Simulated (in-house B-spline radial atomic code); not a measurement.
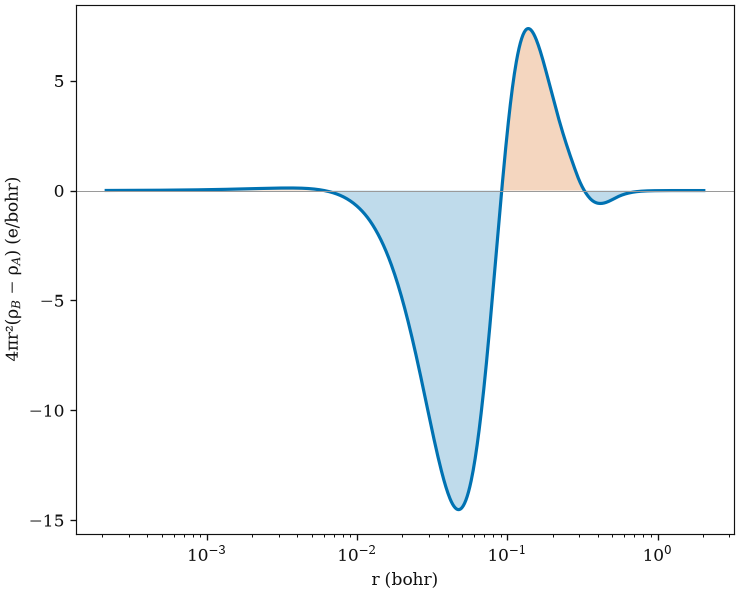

The Pu³⁴⁺ ion was computed in two configurations: [He] 2s2 2p5 3s2 3p6 3d10 4s2 4p6 4d10 4f14 5s1 (2p1/2: 2, 2p3/2: 3); [Ne] 3s2 3p5 3d10 4s2 4p6 4d10 4f14 5s1 (3p1/2: 2, 3p3/2: 3). All numbers are computed, not measured: Dirac-Hartree-Fock, average of configuration, Fermi nucleus, basis-set limit (an in-house B-spline radial code).

The plot shows the radial density of run B less that of run A; on the logarithmic r axis, areas aren't charges.

### Which run is A and which is B? Where does the charge move?

A is [Ne] 3s2 3p5 3d10 4s2 4p6 4d10 4f14 5s1 (3p1/2: 2, 3p3/2: 3); B is [He] 2s2 2p5 3s2 3p6 3d10 4s2 4p6 4d10 4f14 5s1 (2p1/2: 2, 2p3/2: 3). B holds 0.83 electrons more than A where the difference is positive (most at r = 0.14 bohr) and 0.83 electrons fewer where it is negative (most at r = 0.047 bohr), with no net change. The energy of B less that of A is 13.57 keV.

Cost: of two timed runs behind this, the shorter needed 0.67 s of wall time and the longer 0.7 s, on one thread (processor not recorded).
